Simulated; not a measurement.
# Run report: CH₁₀BNOSi, geometry relaxation (part 1 of 2)

CH₁₀BNOSi, computed with RKS BLYP-D4/6-31G.

The input holds or restrains some coordinates. It belongs to a series of runs on one base structure; here: pulled along the bonds that form and break, towards end A. Figures and captions count atoms from 1; the log counts them from 0 in places.

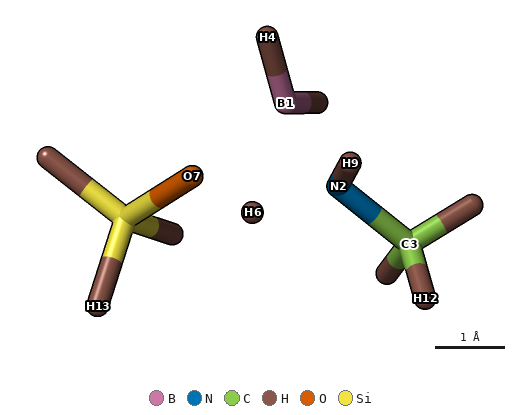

**Figure 1.** The starting structure (stick view, seen at a tilt; atoms are numbered from 1 in the order of the input). Bond lengths as drawn: B–H 1.16 Å, C–H 1.09 to 1.10 Å, C–N 1.45 Å, H–N 1.01 Å, H–Si 1.46 to 1.47 Å and O–Si 1.61 Å.

### Input
```yaml
crystal:
  periodic: [false, false, false]
  atoms:
    - { symbol: B, position_ang: [-0.8845, 0.991, -0.2681] }
    - { symbol: "N", position_ang: [0.3609, 0.2448, -1.3338] }
    - { symbol: C, position_ang: [0.1458, -1.0838, -1.8638] }
    - { symbol: H, position_ang: [-0.964, 2.1371, -0.4605] }
    - { symbol: H, position_ang: [-1.8032, 0.2935, -0.1093] }
    - { symbol: H, position_ang: [0.8524, 0.319, -0.0915] }
    - { symbol: O, position_ang: [0.2973, 0.7218, 0.9898] }
    - { symbol: Si, position_ang: [0.2317, 0.093, 2.4694] }
    - { symbol: H, position_ang: [0.7465, 0.8861, -2.01] }
    - { symbol: H, position_ang: [-0.6532, -1.1028, -2.6126] }
    - { symbol: H, position_ang: [-0.1332, -1.748, -1.0482] }
    - { symbol: H, position_ang: [1.0603, -1.4673, -2.328] }
    - { symbol: H, position_ang: [1.5733, -0.4629, 2.6641] }
    - { symbol: H, position_ang: [-0.7691, -0.9742, 2.5702] }
    - { symbol: H, position_ang: [-0.0611, 1.1528, 3.4325] }
basis:
  gaussian: { orbitals: "6-31G" }
hamiltonian:
  xc: blyp
  dispersion: d4
relax:
  f_tol: 0.15
  max_steps: 25
  restrain:
    - { distance: [0, 6], at: 2.8, k: 30.0 }
    - { distance: [5, 1], at: 2.32, k: 30.0 }
    - { distance: [0, 1], at: 1.55, k: 30.0 }
    - { distance: [5, 6], at: 0.97, k: 30.0 }
```

Launched with:
```bash
dft run input.yaml --threads 1 --pin off --max-ram 2048MiB --backend cpu --events-out ev --progress --plain --runs-dir out
```

### Output
```
The last accepted step is kept in [file] (removed where the run ends without a failure and the disk answers)
Engine: dft, x86_64-unknown-linux-gnu
Functional definition: BLYP
  parameter beta = 0.0042
  parameter a = 0.04918
  parameter b = 0.132
  parameter c = 0.2533
  parameter d = 0.349
  exchange = b88_x(beta = beta)
  correlation = lyp_c(a = a, b = b, c = c, d = d)
998 factors; integrals over basis functions are off by at most 1.8e-4 eV
mean field evaluation 1: about -13274.7390 eV, gradient 7.2e1 eV
mean field evaluation 2: about -13232.3084 eV, gradient 1.6e2 eV
mean field evaluation 4: about -13285.1369 eV, gradient 1.6e1 eV
mean field evaluation 8: about -13285.6266 eV, gradient 2.0e-1 eV
mean field evaluation 16: about -13285.6267 eV, gradient 2.1e-5 eV
mean field -13285.62671321 eV, -488.2377763893 hartree, gradient 2.1e-5 eV, S^2 0.000000; 0 other end points of the search recorded, 0 dependent functions left out
the calculation of the forces begins
reference -13285.62707854 eV, -488.2377898149 hartree; 25, 25 occupied and 44, 44 virtual orbitals, 998 factors
relax step   1: F+E_penalty+E_count = -13286.23651582 eV  Δ(F+E_penalty+E_count) = +0.000e0 eV  max|allowed force component| = 5.343e0 eV/Å  E_restraint = 33.49138476 eV  max|allowed force component, restraints' pulls added| = 3.384e1 eV/Å  Δτ_max = 0.0000 Å  (25 SCF iters, accepted)
  distance B 0 - O 6 = 1.7468 Å
  distance H 5 - N 1 = 1.3381 Å
  distance B 0 - N 1 = 1.8010 Å
  distance H 5 - O 6 = 1.2805 Å
these checks for a lower state are left out or cut short: starts, cluster_reference, orbital_swaps, neighbouring_geometries, increment
998 factors; integrals over basis functions are off by at most 1.8e-4 eV
mean field -13285.17547723 eV, -488.2211937730 hartree, gradient 1.2e-5 eV, S^2 0.000000; 0 other end points of the search recorded, 0 dependent functions left out
[... from here on the field's lines of each further geometry are left out, up to the last ...]
relax step   2: F+E_penalty+E_count = -13285.77384277 eV  Δ(F+E_penalty+E_count) = +4.627e-1 eV  max|allowed force component| = 6.354e0 eV/Å  E_restraint = 15.58657747 eV  max|allowed force component, restraints' pulls added| = 2.328e1 eV/Å  Δτ_max = 0.1949 Å  (32 SCF iters, accepted)
relax step   3: F+E_penalty+E_count = -13285.86407341 eV  Δ(F+E_penalty+E_count) = -9.023e-2 eV  max|allowed force component| = 3.519e0 eV/Å  E_restraint = 4.72486091 eV  max|allowed force component, restraints' pulls added| = 1.150e1 eV/Å  Δτ_max = 0.1915 Å  (32 SCF iters, accepted)
relax step   4: F+E_penalty+E_count = -13286.19986770 eV  Δ(F+E_penalty+E_count) = -3.358e-1 eV  max|allowed force component| = 2.221e0 eV/Å  E_restraint = 0.23685754 eV  max|allowed force component, restraints' pulls added| = 2.278e0 eV/Å  Δτ_max = 0.1945 Å  (33 SCF iters, accepted)
relax step   5: F+E_penalty+E_count = -13286.73353636 eV  Δ(F+E_penalty+E_count) = -5.337e-1 eV  max|allowed force component| = 1.779e0 eV/Å  E_restraint = 0.08721359 eV  max|allowed force component, restraints' pulls added| = 1.103e0 eV/Å  Δτ_max = 0.1949 Å  (27 SCF iters, accepted)
relax step   6: F+E_penalty+E_count = -13286.97673267 eV  Δ(F+E_penalty+E_count) = -2.432e-1 eV  max|allowed force component| = 1.537e0 eV/Å  E_restraint = 0.07174874 eV  max|allowed force component, restraints' pulls added| = 8.689e-1 eV/Å  Δτ_max = 0.1950 Å  (27 SCF iters, accepted)
relax step   7: F+E_penalty+E_count = -13287.06268911 eV  Δ(F+E_penalty+E_count) = -8.596e-2 eV  max|allowed force component| = 1.434e0 eV/Å  E_restraint = 0.07049449 eV  max|allowed force component, restraints' pulls added| = 2.266e-1 eV/Å  Δτ_max = 0.2000 Å  (27 SCF iters, accepted)
relax step   8: F+E_penalty+E_count = -13287.07812971 eV  Δ(F+E_penalty+E_count) = -1.544e-2 eV  max|allowed force component| = 1.531e0 eV/Å  E_restraint = 0.06932791 eV  max|allowed force component, restraints' pulls added| = 3.623e-1 eV/Å  Δτ_max = 0.1999 Å  (26 SCF iters, accepted)
relax step   9: F+E_penalty+E_count = -13287.09641778 eV  Δ(F+E_penalty+E_count) = -1.829e-2 eV  max|allowed force component| = 1.364e0 eV/Å  E_restraint = 0.07252699 eV  max|allowed force component, restraints' pulls added| = 2.140e-1 eV/Å  Δτ_max = 0.0895 Å  (27 SCF iters, accepted)
relax step  10: F+E_penalty+E_count = -13287.10516686 eV  Δ(F+E_penalty+E_count) = -8.749e-3 eV  max|allowed force component| = 1.326e0 eV/Å  E_restraint = 0.07218543 eV  max|allowed force component, restraints' pulls added| = 1.745e-1 eV/Å  Δτ_max = 0.1107 Å  (27 SCF iters, accepted)
relax step  11: F+E_penalty+E_count = -13287.10606462 eV  Δ(F+E_penalty+E_count) = -8.978e-4 eV  max|allowed force component| = 1.248e0 eV/Å  E_restraint = 0.07191370 eV  max|allowed force component, restraints' pulls added| = 3.107e-1 eV/Å  Δτ_max = 0.1551 Å  (27 SCF iters, accepted)
the calculation of the forces begins
reference -13286.57363343 eV, -488.2725750655 hartree; 25, 25 occupied and 44, 44 virtual orbitals, 998 factors
relax step  12: F+E_penalty+E_count = -13287.11082698 eV  Δ(F+E_penalty+E_count) = -4.762e-3 eV  max|allowed force component| = 1.357e0 eV/Å  E_restraint = 0.07156899 eV  max|allowed force component, restraints' pulls added| = 1.005e-1 eV/Å  Δτ_max = 0.0200 Å  (28 SCF iters, accepted)
```

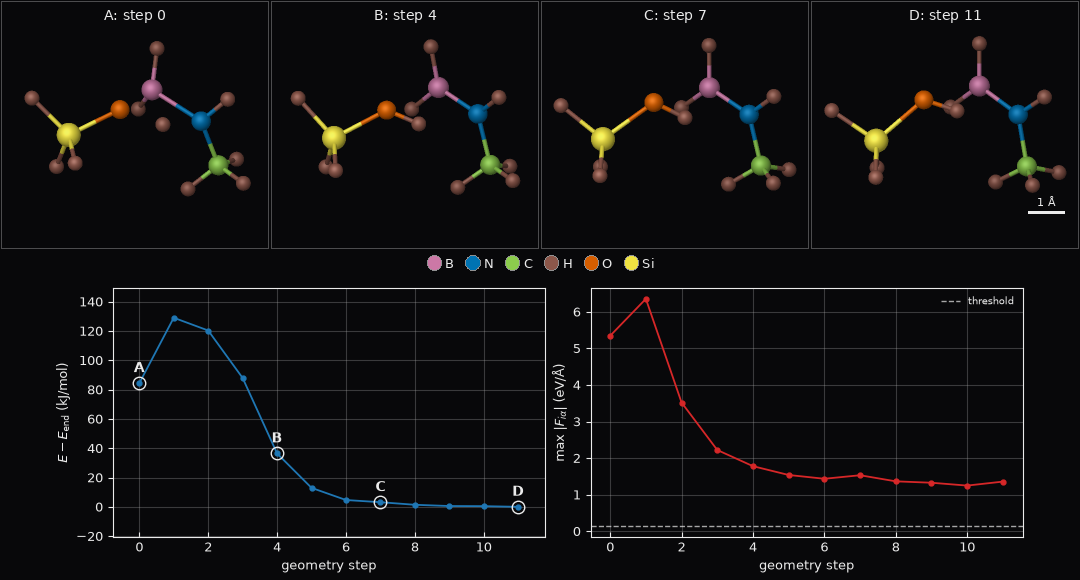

**Figure 2.** Frames of the restrained relaxation (ball-and-stick view, seen at a tilt) above the curves, on which the letters mark them (the first geometry is step 0 here and step 1 in the log).

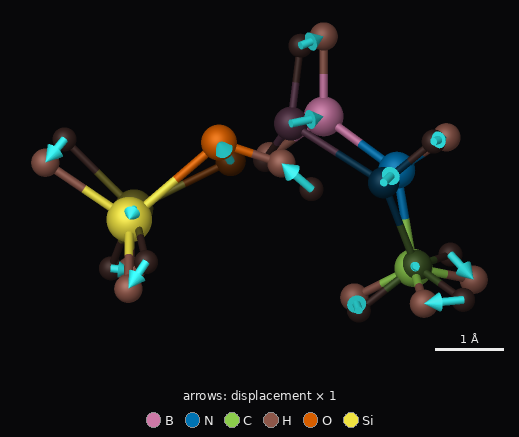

**Figure 3.** Start (faint) and end (solid) with the displacements as teal arrows, at true length (ball-and-stick view, seen at a tilt). The two geometries are laid on each other by the best rigid fit. Over 11 geometry steps the energy falls by 84.4 kJ/mol. The largest force component goes from 5.3 to 1.4 eV/Å. The largest move after the best rigid fit is that of O7, 0.67 Å. Largest moves by element: O 0.67 Å, H 0.66 Å, B 0.59 Å, N 0.54 Å, Si 0.29 Å, C 0.10 Å. Among the contacts that change: B1–N2 1.801 → 1.482 Å, H6–O7 1.280 → 0.981 Å, O7–Si8 1.609 → 1.759 Å, Si8–H13 1.465 → 1.520 Å. New bonds form: H6–O7 (1.28 → 0.98 Å). Among the angles that change: O7–Si8–H13 103.5° → 112.3°, N2–B1–H4 110.9° → 118.2°, B1–N2–C3 119.6° → 125.9°. (Atoms are counted from 1 in the order of the input.)

```
  distance B 0 - O 6 = 2.8036 Å
  distance H 5 - N 1 = 2.3157 Å
  distance B 0 - N 1 = 1.4821 Å
  distance H 5 - O 6 = 0.9813 Å
998 factors; integrals over basis functions are off by at most 2.0e-4 eV
mean field -13286.57325563 eV, -488.2725611816 hartree, gradient 1.9e-5 eV, S^2 0.000000; 1 other end points of the search recorded, 0 dependent functions left out
the calculation of the forces begins
reference -13286.57363343 eV, -488.2725750655 hartree; 25, 25 occupied and 44, 44 virtual orbitals, 998 factors
Total energy: -13287.11120478 eV, -488.2923304481 hartree
Atom 0 at    -1.067687     1.038502    -0.826128 Å, force     1.356706    -0.976647    -1.142462 eV/Å
Atom 1 at    -0.059102     0.337000    -1.655113 Å, force    -1.330246     0.982185     1.196643 eV/Å
Atom 2 at     0.039509    -1.129592    -1.847796 Å, force     0.024951    -0.055904     0.004163 eV/Å
Atom 3 at    -1.098793     2.233700    -0.865360 Å, force    -0.013499    -0.019504    -0.017468 eV/Å
Atom 4 at    -1.823416     0.362369    -0.185721 Å, force    -0.010094     0.019771    -0.030979 eV/Å
Atom 5 at     0.955053     0.746324     0.386065 Å, force    -0.008335    -0.122256    -0.359093 eV/Å
Atom 6 at     0.774592     1.092196     1.286463 Å, force     0.008493     0.045074     0.403593 eV/Å
Atom 7 at     0.457316    -0.026995     2.605405 Å, force     0.010424     0.078071    -0.041145 eV/Å
Atom 8 at     0.552397     0.888986    -2.263154 Å, force    -0.025569    -0.025289     0.004402 eV/Å
Atom 9 at    -0.298579    -1.432038    -2.859458 Å, force     0.031962     0.026847     0.090114 eV/Å
Atom 10 at    -0.604911    -1.627580    -1.104837 Å, force     0.052873     0.044096    -0.068166 eV/Å
Atom 11 at     1.079077    -1.489363    -1.713811 Å, force    -0.100465     0.025691    -0.003047 eV/Å
Atom 12 at     1.684818    -0.841781     2.977398 Å, force     0.000468    -0.009419    -0.015527 eV/Å
Atom 13 at    -0.667656    -0.998647     2.296818 Å, force     0.007320    -0.000842    -0.001887 eV/Å
Atom 14 at     0.077281     0.847020     3.769428 Å, force    -0.004987    -0.011874    -0.019139 eV/Å
Dipole moment:     0.209563    -0.504077    -0.407972 e Å
```

### Trajectory as extended XYZ (Å, eV, eV/Å), 12 frames, from step=1 to step=12
```
15
Properties=species:S:1:pos:R:3:forces:R:3 step=1 energy=-13286.23652
B    -0.8845    0.9910   -0.2681    2.6986  -1.0416  -0.1654
N     0.3609    0.2448   -1.3338   -0.8727   1.4987   3.3270
C     0.1458   -1.0838   -1.8638   -0.1072  -0.6200  -0.3901
H    -0.9640    2.1371   -0.4605   -0.1014   0.7987  -0.2003
H    -1.8032    0.2935   -0.1093   -0.7094  -0.5875   0.0971
H     0.8524    0.3190   -0.0915   -0.2165  -0.0094  -1.3777
O     0.2973    0.7218    0.9898   -0.7269   1.7725  -5.3435
Si    0.2317    0.0930    2.4694   -0.0517  -1.1676   3.0564
H     0.7465    0.8861   -2.0100    0.2869   0.5883  -0.3999
H    -0.6532   -1.1028   -2.6126   -0.2485  -0.0789  -0.2151
H    -0.1332   -1.7480   -1.0482   -0.1499  -0.3318   0.2714
H     1.0603   -1.4673   -2.3280    0.2401  -0.2284  -0.1377
H     1.5733   -0.4629    2.6641    0.7581  -0.4177   0.4572
H    -0.7691   -0.9742    2.5702   -0.6242  -0.6928   0.2098
H    -0.0611    1.1528    3.4325   -0.1752   0.5176   0.8107
15
Properties=species:S:1:pos:R:3:forces:R:3 step=2 energy=-13285.77384
B    -0.9511    0.9887   -0.4494    3.3077  -1.4253  -1.1400
N     0.2543    0.2726   -1.4206   -1.4538   1.8285   3.5552
C     0.1385   -1.0927   -1.8765   -0.4537  -0.3418  -0.5072
H    -0.9713    2.1547   -0.4695   -0.1270   0.6927  -0.1845
H    -1.8212    0.2845   -0.1124   -0.5334  -0.4702   0.1137
H     0.9110    0.3364    0.0935   -0.9892   0.6089   0.8099
O     0.4378    0.7087    1.0508    0.1636   1.6132  -6.3536
Si    0.2389    0.0751    2.5155    0.0440  -1.3579   2.9026
H     0.7494    0.8969   -2.0314    0.2734   0.5667  -0.6102
H    -0.6582   -1.1114   -2.6200   -0.3469  -0.7049  -0.5231
H    -0.1353   -1.7493   -1.0461   -0.0848  -0.1797   0.1791
H     1.0638   -1.4684   -2.3293    0.2115  -0.0468  -0.0590
H     1.5847   -0.4715    2.6765    0.8195  -0.6669   0.8838
H    -0.7779   -0.9839    2.5728   -0.6019  -0.6052   0.1911
H    -0.0634    1.1597    3.4463   -0.2290   0.4885   0.7424
```

Cost: the BLYP-D4/6-31G relaxation behind this (15 atoms in its input) took 5.7 min on one thread of Intel Xeon at 2.5 GHz (Skylake/Cascade Lake), with a peak memory of 0.21 GiB. The host was shared, and the program was a development build.
